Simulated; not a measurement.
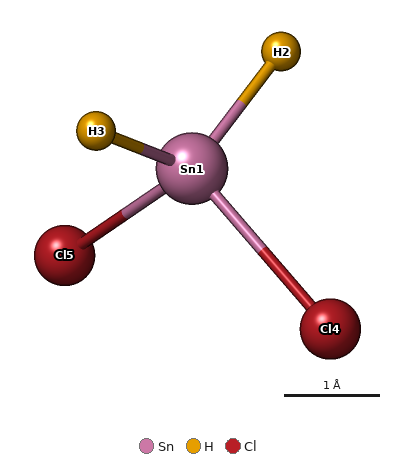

The input geometry (ball-and-stick view, seen at a tilt; atoms are numbered from 1 in the order of the input). Sticks mark near contacts.

# Molecular dynamics, with input and output: SnH$_{2}$Cl$_{2}$ (part 1 of 2)

System: SnH$_{2}$Cl$_{2}$.
Method: RKS CAM-B3LYP/def2-SVP.

It belongs to a series of runs on one base structure; here: dynamics from the start. Figures and captions count atoms from 1; the log counts them from 0 in places.

### The program's output
```
Engine: dft, aarch64-unknown-linux-gnu
Functional definition: CAM-B3LYP
  parameter alpha = 0.19
  parameter beta = 0.46
  parameter omega = 0.33/bohr
  parameter ac = 0.81
  exchange = (1 - alpha - beta)*b88_x + beta*b88_x_sr(omega) + alpha*exact_x + beta*exact_x_lr(omega)
  correlation = (1 - ac)*vwn5_c + ac*lyp_c
817 factors; integrals over basis functions are off by at most 2.9e-4 eV
244 factors; integrals over basis functions are off by at most 1.0e-6 eV
mean field evaluation 1: about -30902.3515 eV, gradient 1.9e1 eV
mean field evaluation 2: about -30902.5518 eV, gradient 1.9e1 eV
mean field evaluation 4: about -30903.4261 eV, gradient 4.5e-1 eV
mean field evaluation 8: about -30903.4295 eV, gradient 6.6e-3 eV
mean field -30903.42946772 eV, -1135.6800858420 hartree, gradient 5.1e-5 eV, S^2 0.000000; 0 other end points of the search recorded, 0 dependent functions left out
the calculation of the forces begins
reference -30903.42958036 eV, -1135.6800899812 hartree; 29, 29 occupied and 43, 43 virtual orbitals, 817 factors
md step     0: t =     0.00 fs  T =   800.0 K  F+E_penalty+E_count = -30903.42946772 eV  E_kin = 0.517040 eV  (24 SCF iters)
these checks for a lower state are left out or cut short: starts, cluster_reference, orbital_swaps, neighbouring_geometries, increment
817 factors; integrals over basis functions are off by at most 2.9e-4 eV
244 factors; integrals over basis functions are off by at most 1.1e-6 eV
mean field evaluation 16: about -30903.4266 eV, gradient 5.0e-4 eV
mean field -30903.42869652 eV, -1135.6800575008 hartree, gradient 1.4e-5 eV, S^2 0.000000; 0 other end points of the search recorded, 0 dependent functions left out
the calculation of the forces begins
reference -30903.42880918 eV, -1135.6800616409 hartree; 29, 29 occupied and 43, 43 virtual orbitals, 817 factors
md step     1: t =     0.25 fs  T =   757.7 K  F+E_penalty+E_count = -30903.42869652 eV  E_kin = 0.489691 eV  (28 SCF iters)
[... from here on the SCF iterations and repeated set-up lines of each step are left out, up to the last step ...]
md step     2: t =     0.50 fs  T =   868.8 K  F+E_penalty+E_count = -30903.42635183 eV  E_kin = 0.561510 eV  (28 SCF iters)
md step     3: t =     0.75 fs  T =   831.0 K  F+E_penalty+E_count = -30903.42220885 eV  E_kin = 0.537102 eV  (28 SCF iters)
md step     4: t =     1.00 fs  T =   780.1 K  F+E_penalty+E_count = -30903.41652203 eV  E_kin = 0.504184 eV  (28 SCF iters)
md step     5: t =     1.25 fs  T =   700.7 K  F+E_penalty+E_count = -30903.41047074 eV  E_kin = 0.452836 eV  (28 SCF iters)
md step     6: t =     1.50 fs  T =   612.6 K  F+E_penalty+E_count = -30903.40429822 eV  E_kin = 0.395927 eV  (29 SCF iters)
md step     7: t =     1.75 fs  T =   653.2 K  F+E_penalty+E_count = -30903.39724780 eV  E_kin = 0.422169 eV  (29 SCF iters)
md step     8: t =     2.00 fs  T =   669.0 K  F+E_penalty+E_count = -30903.38908845 eV  E_kin = 0.432404 eV  (28 SCF iters)
md step     9: t =     2.25 fs  T =   684.2 K  F+E_penalty+E_count = -30903.38004561 eV  E_kin = 0.442205 eV  (28 SCF iters)
md step    10: t =     2.50 fs  T =   695.5 K  F+E_penalty+E_count = -30903.37149604 eV  E_kin = 0.449508 eV  (22 SCF iters)
md step    11: t =     2.75 fs  T =   700.9 K  F+E_penalty+E_count = -30903.36396552 eV  E_kin = 0.452998 eV  (21 SCF iters)
md step    12: t =     3.00 fs  T =   716.0 K  F+E_penalty+E_count = -30903.35594690 eV  E_kin = 0.462775 eV  (24 SCF iters)
md step    13: t =     3.25 fs  T =   811.7 K  F+E_penalty+E_count = -30903.34808305 eV  E_kin = 0.524570 eV  (24 SCF iters)
md step    14: t =     3.50 fs  T =   714.3 K  F+E_penalty+E_count = -30903.34030959 eV  E_kin = 0.461633 eV  (24 SCF iters)
md step    15: t =     3.75 fs  T =   560.5 K  F+E_penalty+E_count = -30903.33312418 eV  E_kin = 0.362237 eV  (24 SCF iters)
md step    16: t =     4.00 fs  T =   544.1 K  F+E_penalty+E_count = -30903.32706432 eV  E_kin = 0.351663 eV  (24 SCF iters)
md step    17: t =     4.25 fs  T =   525.6 K  F+E_penalty+E_count = -30903.32098214 eV  E_kin = 0.339724 eV  (24 SCF iters)
md step    18: t =     4.50 fs  T =   567.3 K  F+E_penalty+E_count = -30903.31457446 eV  E_kin = 0.366657 eV  (26 SCF iters)
md step    19: t =     4.75 fs  T =   649.4 K  F+E_penalty+E_count = -30903.30812501 eV  E_kin = 0.419690 eV  (24 SCF iters)
md step    20: t =     5.00 fs  T =   583.6 K  F+E_penalty+E_count = -30903.30229932 eV  E_kin = 0.377210 eV  (24 SCF iters)
md step    21: t =     5.25 fs  T =   579.1 K  F+E_penalty+E_count = -30903.29802823 eV  E_kin = 0.374251 eV  (24 SCF iters)
md step    22: t =     5.50 fs  T =   703.0 K  F+E_penalty+E_count = -30903.29471580 eV  E_kin = 0.454341 eV  (24 SCF iters)
md step    23: t =     5.75 fs  T =   808.3 K  F+E_penalty+E_count = -30903.29132498 eV  E_kin = 0.522436 eV  (22 SCF iters)
md step    24: t =     6.00 fs  T =   827.8 K  F+E_penalty+E_count = -30903.28794028 eV  E_kin = 0.535024 eV  (23 SCF iters)
md step    25: t =     6.25 fs  T =   917.3 K  F+E_penalty+E_count = -30903.28496754 eV  E_kin = 0.592819 eV  (23 SCF iters)
md step    26: t =     6.50 fs  T =   939.7 K  F+E_penalty+E_count = -30903.28234504 eV  E_kin = 0.607297 eV  (23 SCF iters)
md step    27: t =     6.75 fs  T =  1032.7 K  F+E_penalty+E_count = -30903.28023013 eV  E_kin = 0.667457 eV  (28 SCF iters)
md step    28: t =     7.00 fs  T =  1013.3 K  F+E_penalty+E_count = -30903.27914295 eV  E_kin = 0.654904 eV  (28 SCF iters)
md step    29: t =     7.25 fs  T =  1010.7 K  F+E_penalty+E_count = -30903.27848278 eV  E_kin = 0.653212 eV  (28 SCF iters)
md step    30: t =     7.50 fs  T =  1020.1 K  F+E_penalty+E_count = -30903.27665458 eV  E_kin = 0.659285 eV  (28 SCF iters)
md step    31: t =     7.75 fs  T =  1035.2 K  F+E_penalty+E_count = -30903.27221444 eV  E_kin = 0.669047 eV  (28 SCF iters)
md step    32: t =     8.00 fs  T =   937.3 K  F+E_penalty+E_count = -30903.26594126 eV  E_kin = 0.605809 eV  (28 SCF iters)
md step    33: t =     8.25 fs  T =   914.5 K  F+E_penalty+E_count = -30903.25875337 eV  E_kin = 0.591052 eV  (28 SCF iters)
md step    34: t =     8.50 fs  T =   887.6 K  F+E_penalty+E_count = -30903.25135571 eV  E_kin = 0.573681 eV  (28 SCF iters)
md step    35: t =     8.75 fs  T =   760.4 K  F+E_penalty+E_count = -30903.24447132 eV  E_kin = 0.491428 eV  (28 SCF iters)
md step    36: t =     9.00 fs  T =   696.9 K  F+E_penalty+E_count = -30903.23730794 eV  E_kin = 0.450416 eV  (22 SCF iters)
md step    37: t =     9.25 fs  T =   767.9 K  F+E_penalty+E_count = -30903.22909642 eV  E_kin = 0.496270 eV  (22 SCF iters)
md step    38: t =     9.50 fs  T =   834.1 K  F+E_penalty+E_count = -30903.21958912 eV  E_kin = 0.539105 eV  (28 SCF iters)
md step    39: t =     9.75 fs  T =   763.1 K  F+E_penalty+E_count = -30903.20849368 eV  E_kin = 0.493170 eV  (23 SCF iters)
md step    40: t =    10.00 fs  T =   717.5 K  F+E_penalty+E_count = -30903.19693928 eV  E_kin = 0.463721 eV  (28 SCF iters)
md step    41: t =    10.25 fs  T =   756.0 K  F+E_penalty+E_count = -30903.18490748 eV  E_kin = 0.488634 eV  (28 SCF iters)
md step    42: t =    10.50 fs  T =   851.5 K  F+E_penalty+E_count = -30903.17167782 eV  E_kin = 0.550336 eV  (28 SCF iters)
md step    43: t =    10.75 fs  T =   841.1 K  F+E_penalty+E_count = -30903.15879578 eV  E_kin = 0.543618 eV  (21 SCF iters)
md step    44: t =    11.00 fs  T =   957.5 K  F+E_penalty+E_count = -30903.14553521 eV  E_kin = 0.618842 eV  (22 SCF iters)
md step    45: t =    11.25 fs  T =   777.7 K  F+E_penalty+E_count = -30903.13168339 eV  E_kin = 0.502605 eV  (28 SCF iters)
md step    46: t =    11.50 fs  T =   677.5 K  F+E_penalty+E_count = -30903.11992862 eV  E_kin = 0.437850 eV  (21 SCF iters)
md step    47: t =    11.75 fs  T =   570.0 K  F+E_penalty+E_count = -30903.11047370 eV  E_kin = 0.368412 eV  (21 SCF iters)
md step    48: t =    12.00 fs  T =   695.3 K  F+E_penalty+E_count = -30903.10353690 eV  E_kin = 0.449364 eV  (22 SCF iters)
md step    49: t =    12.25 fs  T =   691.2 K  F+E_penalty+E_count = -30903.09814512 eV  E_kin = 0.446710 eV  (22 SCF iters)
md step    50: t =    12.50 fs  T =   678.1 K  F+E_penalty+E_count = -30903.09310479 eV  E_kin = 0.438287 eV  (22 SCF iters)
md step    51: t =    12.75 fs  T =   571.3 K  F+E_penalty+E_count = -30903.08922397 eV  E_kin = 0.369218 eV  (23 SCF iters)
md step    52: t =    13.00 fs  T =   533.5 K  F+E_penalty+E_count = -30903.08657686 eV  E_kin = 0.344784 eV  (20 SCF iters)
md step    53: t =    13.25 fs  T =   605.1 K  F+E_penalty+E_count = -30903.08684205 eV  E_kin = 0.391069 eV  (19 SCF iters)
md step    54: t =    13.50 fs  T =   592.0 K  F+E_penalty+E_count = -30903.09118219 eV  E_kin = 0.382599 eV  (22 SCF iters)
md step    55: t =    13.75 fs  T =   538.3 K  F+E_penalty+E_count = -30903.09667898 eV  E_kin = 0.347923 eV  (22 SCF iters)
md step    56: t =    14.00 fs  T =   519.6 K  F+E_penalty+E_count = -30903.10213244 eV  E_kin = 0.335848 eV  (28 SCF iters)
md step    57: t =    14.25 fs  T =   451.2 K  F+E_penalty+E_count = -30903.10628514 eV  E_kin = 0.291603 eV  (28 SCF iters)
md step    58: t =    14.50 fs  T =   515.0 K  F+E_penalty+E_count = -30903.10920949 eV  E_kin = 0.332856 eV  (28 SCF iters)
md step    59: t =    14.75 fs  T =   639.9 K  F+E_penalty+E_count = -30903.11319421 eV  E_kin = 0.413544 eV  (23 SCF iters)
md step    60: t =    15.00 fs  T =   602.9 K  F+E_penalty+E_count = -30903.11705435 eV  E_kin = 0.389648 eV  (22 SCF iters)
md step    61: t =    15.25 fs  T =   686.7 K  F+E_penalty+E_count = -30903.12033351 eV  E_kin = 0.443815 eV  (22 SCF iters)
md step    62: t =    15.50 fs  T =   821.4 K  F+E_penalty+E_count = -30903.12420526 eV  E_kin = 0.530873 eV  (22 SCF iters)
md step    63: t =    15.75 fs  T =   957.3 K  F+E_penalty+E_count = -30903.13050885 eV  E_kin = 0.618678 eV  (21 SCF iters)
md step    64: t =    16.00 fs  T =   943.0 K  F+E_penalty+E_count = -30903.13843490 eV  E_kin = 0.609439 eV  (28 SCF iters)
md step    65: t =    16.25 fs  T =  1065.9 K  F+E_penalty+E_count = -30903.14508030 eV  E_kin = 0.688916 eV  (28 SCF iters)
md step    66: t =    16.50 fs  T =  1130.4 K  F+E_penalty+E_count = -30903.14923551 eV  E_kin = 0.730609 eV  (28 SCF iters)
md step    67: t =    16.75 fs  T =  1029.2 K  F+E_penalty+E_count = -30903.14992507 eV  E_kin = 0.665140 eV  (28 SCF iters)
md step    68: t =    17.00 fs  T =  1149.3 K  F+E_penalty+E_count = -30903.14669560 eV  E_kin = 0.742787 eV  (28 SCF iters)
md step    69: t =    17.25 fs  T =  1141.7 K  F+E_penalty+E_count = -30903.14089550 eV  E_kin = 0.737889 eV  (28 SCF iters)
md step    70: t =    17.50 fs  T =   981.8 K  F+E_penalty+E_count = -30903.13308486 eV  E_kin = 0.634569 eV  (28 SCF iters)
md step    71: t =    17.75 fs  T =  1025.3 K  F+E_penalty+E_count = -30903.12460065 eV  E_kin = 0.662652 eV  (28 SCF iters)
md step    72: t =    18.00 fs  T =  1134.5 K  F+E_penalty+E_count = -30903.11560617 eV  E_kin = 0.733258 eV  (28 SCF iters)
md step    73: t =    18.25 fs  T =  1178.8 K  F+E_penalty+E_count = -30903.10508173 eV  E_kin = 0.761889 eV  (28 SCF iters)
md step    74: t =    18.50 fs  T =  1206.4 K  F+E_penalty+E_count = -30903.09388409 eV  E_kin = 0.779695 eV  (28 SCF iters)
md step    75: t =    18.75 fs  T =  1268.8 K  F+E_penalty+E_count = -30903.08056387 eV  E_kin = 0.820026 eV  (29 SCF iters)
md step    76: t =    19.00 fs  T =   976.0 K  F+E_penalty+E_count = -30903.06657960 eV  E_kin = 0.630758 eV  (28 SCF iters)
md step    77: t =    19.25 fs  T =   926.2 K  F+E_penalty+E_count = -30903.05468853 eV  E_kin = 0.598589 eV  (24 SCF iters)
md step    78: t =    19.50 fs  T =   922.3 K  F+E_penalty+E_count = -30903.04452318 eV  E_kin = 0.596107 eV  (22 SCF iters)
md step    79: t =    19.75 fs  T =   920.6 K  F+E_penalty+E_count = -30903.03663025 eV  E_kin = 0.594988 eV  (22 SCF iters)
md step    80: t =    20.00 fs  T =   852.0 K  F+E_penalty+E_count = -30903.03084814 eV  E_kin = 0.550657 eV  (24 SCF iters)
md step    81: t =    20.25 fs  T =   913.1 K  F+E_penalty+E_count = -30903.02794099 eV  E_kin = 0.590107 eV  (24 SCF iters)
md step    82: t =    20.50 fs  T =   851.0 K  F+E_penalty+E_count = -30903.02784682 eV  E_kin = 0.549989 eV  (24 SCF iters)
md step    83: t =    20.75 fs  T =   736.8 K  F+E_penalty+E_count = -30903.02823034 eV  E_kin = 0.476225 eV  (24 SCF iters)
md step    84: t =    21.00 fs  T =   760.1 K  F+E_penalty+E_count = -30903.02856070 eV  E_kin = 0.491261 eV  (24 SCF iters)
md step    85: t =    21.25 fs  T =   667.5 K  F+E_penalty+E_count = -30903.03052639 eV  E_kin = 0.431401 eV  (24 SCF iters)
md step    86: t =    21.50 fs  T =   613.8 K  F+E_penalty+E_count = -30903.03546796 eV  E_kin = 0.396700 eV  (24 SCF iters)
md step    87: t =    21.75 fs  T =   655.5 K  F+E_penalty+E_count = -30903.04450679 eV  E_kin = 0.423643 eV  (24 SCF iters)
md step    88: t =    22.00 fs  T =   636.4 K  F+E_penalty+E_count = -30903.05700954 eV  E_kin = 0.411296 eV  (24 SCF iters)
md step    89: t =    22.25 fs  T =   664.3 K  F+E_penalty+E_count = -30903.07321676 eV  E_kin = 0.429327 eV  (23 SCF iters)
md step    90: t =    22.50 fs  T =   715.9 K  F+E_penalty+E_count = -30903.09125340 eV  E_kin = 0.462710 eV  (23 SCF iters)
md step    91: t =    22.75 fs  T =   887.9 K  F+E_penalty+E_count = -30903.11067447 eV  E_kin = 0.573868 eV  (28 SCF iters)
md step    92: t =    23.00 fs  T =   877.1 K  F+E_penalty+E_count = -30903.13158285 eV  E_kin = 0.566856 eV  (28 SCF iters)
md step    93: t =    23.25 fs  T =   915.1 K  F+E_penalty+E_count = -30903.15197834 eV  E_kin = 0.591406 eV  (28 SCF iters)
md step    94: t =    23.50 fs  T =   911.9 K  F+E_penalty+E_count = -30903.17111078 eV  E_kin = 0.589339 eV  (28 SCF iters)
md step    95: t =    23.75 fs  T =   861.0 K  F+E_penalty+E_count = -30903.18791265 eV  E_kin = 0.556467 eV  (28 SCF iters)
md step    96: t =    24.00 fs  T =   863.5 K  F+E_penalty+E_count = -30903.20241992 eV  E_kin = 0.558101 eV  (28 SCF iters)
md step    97: t =    24.25 fs  T =  1005.0 K  F+E_penalty+E_count = -30903.21429948 eV  E_kin = 0.649559 eV  (23 SCF iters)
md step    98: t =    24.50 fs  T =   936.9 K  F+E_penalty+E_count = -30903.22287736 eV  E_kin = 0.605512 eV  (28 SCF iters)
md step    99: t =    24.75 fs  T =  1017.9 K  F+E_penalty+E_count = -30903.22788066 eV  E_kin = 0.657858 eV  (28 SCF iters)
md step   100: t =    25.00 fs  T =   932.7 K  F+E_penalty+E_count = -30903.22932199 eV  E_kin = 0.602833 eV  (28 SCF iters)
md step   101: t =    25.25 fs  T =   911.5 K  F+E_penalty+E_count = -30903.22709186 eV  E_kin = 0.589094 eV  (28 SCF iters)
md step   102: t =    25.50 fs  T =   973.6 K  F+E_penalty+E_count = -30903.22100910 eV  E_kin = 0.629269 eV  (28 SCF iters)
md step   103: t =    25.75 fs  T =   975.6 K  F+E_penalty+E_count = -30903.21255335 eV  E_kin = 0.630504 eV  (28 SCF iters)
md step   104: t =    26.00 fs  T =   867.1 K  F+E_penalty+E_count = -30903.20300116 eV  E_kin = 0.560413 eV  (28 SCF iters)
md step   105: t =    26.25 fs  T =   826.4 K  F+E_penalty+E_count = -30903.19401256 eV  E_kin = 0.534096 eV  (28 SCF iters)
md step   106: t =    26.50 fs  T =   830.6 K  F+E_penalty+E_count = -30903.18565846 eV  E_kin = 0.536801 eV  (29 SCF iters)
md step   107: t =    26.75 fs  T =   844.3 K  F+E_penalty+E_count = -30903.17737701 eV  E_kin = 0.545642 eV  (28 SCF iters)
md step   108: t =    27.00 fs  T =   731.4 K  F+E_penalty+E_count = -30903.16936192 eV  E_kin = 0.472716 eV  (28 SCF iters)
md step   109: t =    27.25 fs  T =   626.4 K  F+E_penalty+E_count = -30903.16175030 eV  E_kin = 0.404830 eV  (28 SCF iters)
md step   110: t =    27.50 fs  T =   708.7 K  F+E_penalty+E_count = -30903.15413430 eV  E_kin = 0.458064 eV  (28 SCF iters)
md step   111: t =    27.75 fs  T =   664.4 K  F+E_penalty+E_count = -30903.14846545 eV  E_kin = 0.429399 eV  (28 SCF iters)
md step   112: t =    28.00 fs  T =   880.0 K  F+E_penalty+E_count = -30903.14679646 eV  E_kin = 0.568747 eV  (23 SCF iters)
md step   113: t =    28.25 fs  T =   812.2 K  F+E_penalty+E_count = -30903.14837818 eV  E_kin = 0.524915 eV  (23 SCF iters)
md step   114: t =    28.50 fs  T =   791.0 K  F+E_penalty+E_count = -30903.15099992 eV  E_kin = 0.511216 eV  (24 SCF iters)
md step   115: t =    28.75 fs  T =   760.7 K  F+E_penalty+E_count = -30903.15521756 eV  E_kin = 0.491610 eV  (28 SCF iters)
md step   116: t =    29.00 fs  T =   693.6 K  F+E_penalty+E_count = -30903.16166300 eV  E_kin = 0.448271 eV  (28 SCF iters)
md step   117: t =    29.25 fs  T =   702.3 K  F+E_penalty+E_count = -30903.16964155 eV  E_kin = 0.453900 eV  (28 SCF iters)
md step   118: t =    29.50 fs  T =   611.7 K  F+E_penalty+E_count = -30903.18107685 eV  E_kin = 0.395360 eV  (28 SCF iters)
md step   119: t =    29.75 fs  T =   656.8 K  F+E_penalty+E_count = -30903.19542176 eV  E_kin = 0.424458 eV  (28 SCF iters)
md step   120: t =    30.00 fs  T =   685.3 K  F+E_penalty+E_count = -30903.20945497 eV  E_kin = 0.442896 eV  (28 SCF iters)
md step   121: t =    30.25 fs  T =   653.4 K  F+E_penalty+E_count = -30903.22075612 eV  E_kin = 0.422284 eV  (28 SCF iters)
md step   122: t =    30.50 fs  T =   714.6 K  F+E_penalty+E_count = -30903.22966839 eV  E_kin = 0.461850 eV  (28 SCF iters)
md step   123: t =    30.75 fs  T =   746.7 K  F+E_penalty+E_count = -30903.23658902 eV  E_kin = 0.482624 eV  (28 SCF iters)
md step   124: t =    31.00 fs  T =   670.4 K  F+E_penalty+E_count = -30903.24219360 eV  E_kin = 0.433259 eV  (28 SCF iters)
md step   125: t =    31.25 fs  T =   607.7 K  F+E_penalty+E_count = -30903.24779923 eV  E_kin = 0.392730 eV  (28 SCF iters)
md step   126: t =    31.50 fs  T =   730.2 K  F+E_penalty+E_count = -30903.25269086 eV  E_kin = 0.471955 eV  (28 SCF iters)
md step   127: t =    31.75 fs  T =   822.2 K  F+E_penalty+E_count = -30903.25427105 eV  E_kin = 0.531400 eV  (28 SCF iters)
md step   128: t =    32.00 fs  T =   834.1 K  F+E_penalty+E_count = -30903.25080686 eV  E_kin = 0.539067 eV  (28 SCF iters)
md step   129: t =    32.25 fs  T =   911.4 K  F+E_penalty+E_count = -30903.24405520 eV  E_kin = 0.589006 eV  (28 SCF iters)
md step   130: t =    32.50 fs  T =   839.0 K  F+E_penalty+E_count = -30903.23540030 eV  E_kin = 0.542244 eV  (31 SCF iters)
md step   131: t =    32.75 fs  T =   750.5 K  F+E_penalty+E_count = -30903.22442524 eV  E_kin = 0.485041 eV  (26 SCF iters)
```

Time and hardware: the CAM-B3LYP/def2-SVP dynamics run behind this (5 atoms in its input) took 8.3 min of wall time on one thread of Arm Neoverse V1, with a peak memory of 0.17 GiB. Command: `dft run input.yaml --threads 1 --pin off --max-ram 2048MiB --backend cpu --events-out ev --progress --plain --runs-dir out`. The host was shared with other jobs. The program was a development build.
